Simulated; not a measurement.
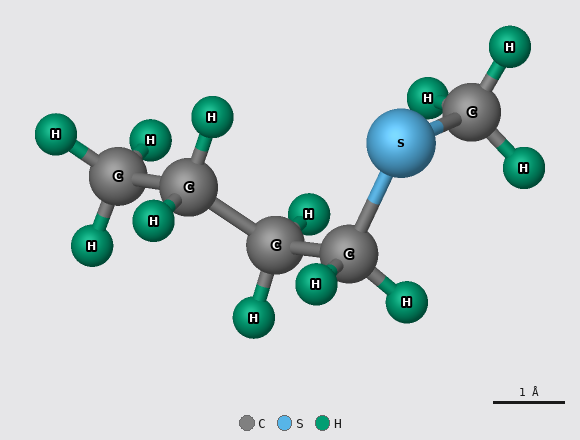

Starting structure of C5H12S. The picture is a ball-and-stick view, seen at a tilt.

The start comes from PBE-D4/def2-SVP.

Level of theory: RKS PBE0-D4/def2-TZVP.

Input
```yaml
crystal:
  periodic: [false, false, false]
  atoms:
    - {symbol: C, position_ang: [1.056983, -0.463507, 2.346091]}
    - {symbol: C, position_ang: [1.162729, -0.243523, 0.837557]}
    - {symbol: C, position_ang: [-0.012549, -0.832201, 0.053287]}
    - {symbol: C, position_ang: [0.044983, -0.579604, -1.456048]}
    - {symbol: S, position_ang: [0.013805, 1.179695, -1.969582]}
    - {symbol: C, position_ang: [-1.700421, 1.612392, -1.542401]}
    - {symbol: H, position_ang: [0.139471, 0.006520, 2.759171]}
    - {symbol: H, position_ang: [1.014271, -1.543853, 2.600263]}
    - {symbol: H, position_ang: [1.923185, -0.029287, 2.885223]}
    - {symbol: H, position_ang: [1.227287, 0.842560, 0.609550]}
    - {symbol: H, position_ang: [2.110266, -0.686851, 0.456182]}
    - {symbol: H, position_ang: [-0.059271, -1.933489, 0.215035]}
    - {symbol: H, position_ang: [-0.969491, -0.435720, 0.461595]}
    - {symbol: H, position_ang: [0.997707, -0.964680, -1.878040]}
    - {symbol: H, position_ang: [-0.776915, -1.111411, -1.981598]}
    - {symbol: H, position_ang: [-1.850972, 2.661886, -1.861466]}
    - {symbol: H, position_ang: [-1.893403, 1.550414, -0.451757]}
    - {symbol: H, position_ang: [-2.427655, 0.970639, -2.083042]}
basis:
  gaussian: {orbitals: def2-TZVP}
hamiltonian: {xc: pbe0, dispersion: d4}
relax: {f_tol: 0.005, max_steps: 150}
```

Command:
```bash
dft run in.yaml --threads 2 --pin off --events-out ev --progress --plain --max-ram 31744MiB --backend cuda --devices 0, --max-vram 18GiB
```

What does the optimiser find from here?

Over 8 geometry steps the energy falls by 7.69 kJ/mol. The largest force component goes from 0.58 to 0.00098 eV/Å. The atom that moves furthest after the best rigid fit is H16 (0.073 Å). By element the largest moves are H 0.073 Å, C 0.039 Å, S 0.027 Å. Near-neighbour distances that change, for instance: C4–S5 1.833 → 1.807 Å, S5–C6 1.819 → 1.796 Å, C2–H11 1.113 → 1.097 Å, C1–H7 1.111 → 1.094 Å. The run took about 18 s of wall time on a shared GPU.

Final geometry:

```xyz
18

C     1.0577   -0.4822    2.3301
C     1.1685   -0.2444    0.8347
C    -0.0182   -0.7948    0.0633
C     0.0489   -0.5503   -1.4355
S    -0.0033    1.1809   -1.9494
C    -1.7071    1.5865   -1.5497
H     0.1655    0.0000    2.7400
H     0.9884   -1.5495    2.5598
H     1.9232   -0.0838    2.8641
H     1.2596    0.8268    0.6306
H     2.0873   -0.7059    0.4535
H    -0.0892   -1.8777    0.2268
H    -0.9463   -0.3727    0.4655
H     0.9937   -0.9275   -1.8384
H    -0.7539   -1.0828   -1.9538
H    -1.8784    2.6055   -1.8981
H    -1.8968    1.5528   -0.4759
H    -2.3996    0.9194   -2.0675
```

The end point in the same view:

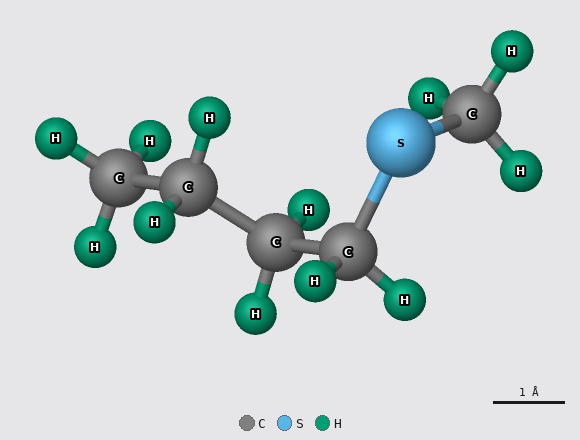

Hardware: one NVIDIA H100 GPU, with 2 threads of AMD EPYC 7R13. The host and GPU were shared, and the program was a development build.
